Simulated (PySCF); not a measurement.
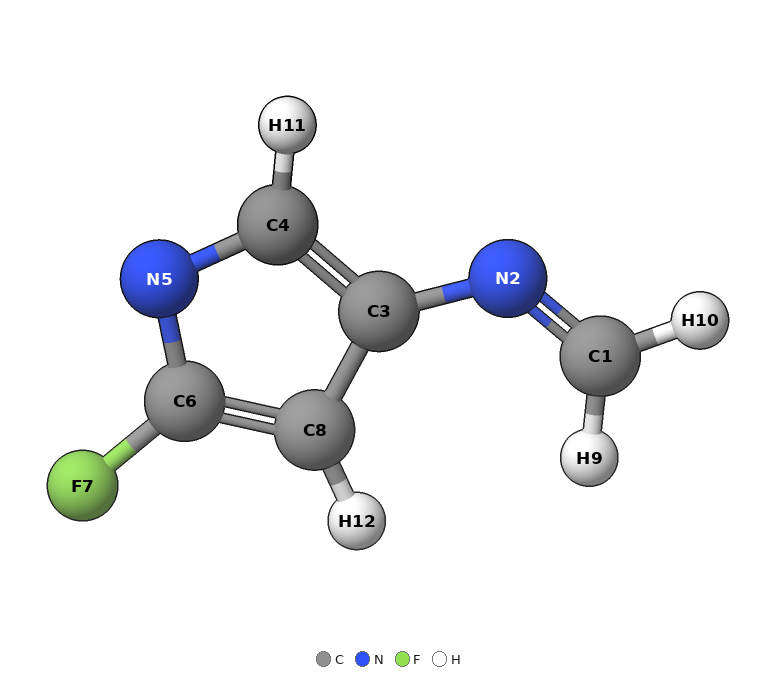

Charge −1, singlet. Computed geometry: GFN2-xTB optimisation. No frequency run is at hand to confirm it as a minimum. Electric field gradients from the ground-state density, B3LYP/pcJ-1 (PySCF 2.14.0), non-relativistic apart from any core potentials.

Give the largest field-gradient component, the quadrupole coupling constant and the asymmetry for 14N at N2 (Q = 20.44 mb), 14N at N5 (Q = 20.44 mb).

| atom | V_zz (a.u.) | e²qQ/h (MHz) | η |
| --- | --- | --- | --- |
| N2 | −1.195 | −5.74 | 0.57 |
| N5 | −0.797 | −3.83 | 0.26 |

Cost: the B3LYP/pcJ-1 indirect spin-spin coupling run behind this (12 atoms in its input) took 58 s of wall time on one thread of Arm Neoverse V1, with a peak memory of 0.99 GiB. The host was shared, so the time is rough.
